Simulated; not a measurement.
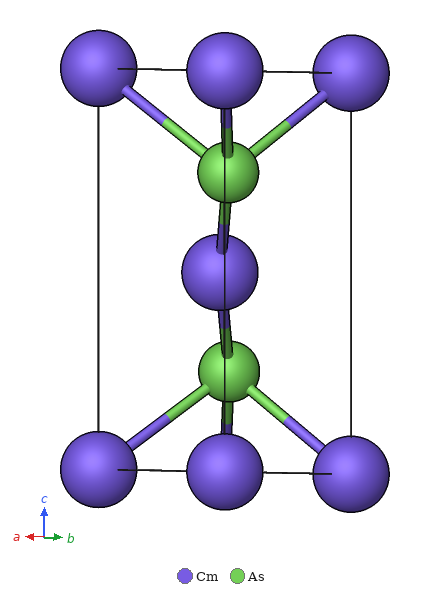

The image is a ball-and-stick drawing of a crystal, viewed along [110]. One unit cell is outlined, and atoms on its boundary appear in each equivalent place.

Lattice: a = 4.195 Å, b = 4.280 Å, c = 7.166 Å, α = 75.24°, β = 74.27°, γ = 60.91°.

Pairs joined by sticks: As–Cm up to 3.60 Å (cut-off distances).

The composition is CmAs.

How do the bonded atoms link up through the crystal?

Answer. The bonds build a three-dimensional framework.

What structure would it have without the distortion?

Answer. It is a distorted form of a face-centred cubic structure, space group Fm-3m (No. 225) within 0.45 Å: rock salt (NaCl type).

The model is a known structure type with the cell strained and the atoms shaken on purpose; its atoms and cell weren't optimised. A calculation with the program used it as input.

At this level of theory the cell isn't at rest (forces up to 0.6 eV/Å), so its distances can differ from those at equilibrium, the more so the softer the solid.

The run behind this (4 atoms in its input) took 1.8 min (wall time) on one thread (processor not recorded). The program was a development build.
